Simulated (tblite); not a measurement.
# Run report: C3H4F3N (charge +1), frequency calculation

System: C3H4F3N, charge +1, multiplicity 2.
Method: GFN2-xTB harmonic vibrations, gas phase (tblite 0.8.0).

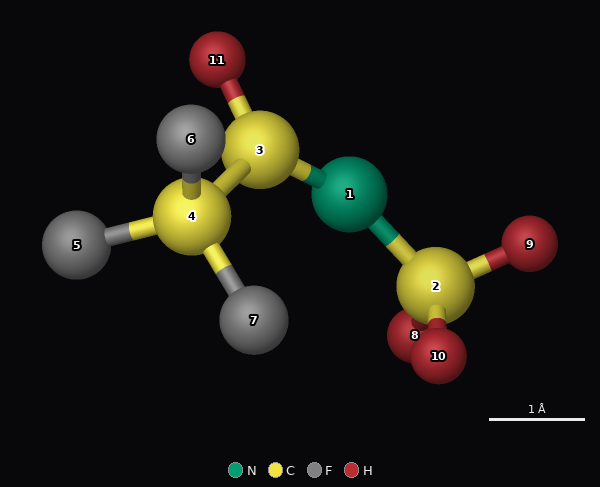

*The structure (ball-and-stick view, seen at a tilt; atoms are numbered from 1 in the order of the input).*

Bond lengths as drawn: C–C 1.58 Å, C–F 1.31 to 1.32 Å, C–H 1.09 to 1.11 Å and C–N 1.22 to 1.35 Å.

## Input
```
{"job": {"kind": "ir", "xc": "GFN2-xTB", "basis": "xTB"}, "charge": 1, "multiplicity": 2}
N     -0.144743     0.926624     0.493383
C     -0.861608     1.621734    -0.419184
C      0.766150     0.173736     0.792441
C      1.772142    -0.463602    -0.252199
F      1.587819    -1.765338    -0.272886
F      3.001918    -0.176316     0.107060
F      1.528648     0.038828    -1.453792
H     -1.860575     1.177130    -0.516421
H     -0.968998     2.662252    -0.078870
H     -0.386285     1.652679    -1.419863
H      0.975959    -0.142562     1.815298
```

The first line tells a small driver script what to run in tblite; the rest is the geometry in Å.

Machine: 1 CPU thread, shared host.

Run as:
```bash
OMP_NUM_THREADS=1 python <driver script> task.json out
```

## What the program printed
```
mode    cm-1     km/mol
  1      31.1      0.13
  2      87.8      2.48
  3     141.3     16.83
  4     252.0      1.13
  5     278.7     14.28
  6     403.1      4.03
  7     408.2     40.34
  8     474.5     18.58
  9     476.6      1.24
 10     614.0     87.88
 11     752.5     23.09
 12     777.9     29.49
 13     991.6     34.15
 14    1004.0    332.46
 15    1032.5     10.87
 16    1058.8     49.02
 17    1137.6    210.47
 18    1152.2    278.97
 19    1188.5     89.56
 20    1251.4    111.06
 21    1290.9     75.41
 22    1336.3    135.37
 23    1918.0    220.15
 24    2785.2     78.99
 25    2904.4    105.51
 26    2931.3    162.29
 27    2940.4     59.81
ZPE 177.173  H(298)-E 199.897  G(298)-E 91.381 kJ/mol  S 363.96 J/(mol K)
```

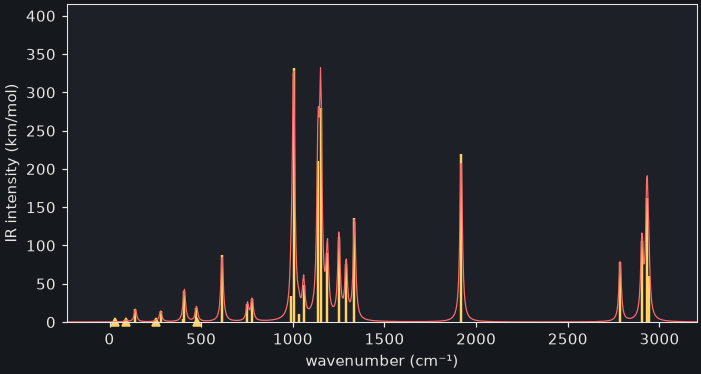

*Harmonic infrared spectrum, unscaled: sticks (degenerate modes added up, dark ones marked on the axis) with a Lorentzian envelope of 16 cm⁻¹ full width, scaled to the tallest stick.*

27 modes from 31 to 2940 cm⁻¹, none imaginary. The strongest line is at 1004 cm⁻¹ (332 km/mol).

## Results in brief

```csv
quantity,value
outcome,converged
total energy,−681.1207 eV
zero-point energy,42.3450 kcal/mol
peak memory,0.33 GiB
```

Cost: the GFN2-xTB harmonic vibrations run behind this (11 atoms in its input) took 0.28 s on one thread of Arm Neoverse V1. The machine was shared with other jobs, which can slow a run.
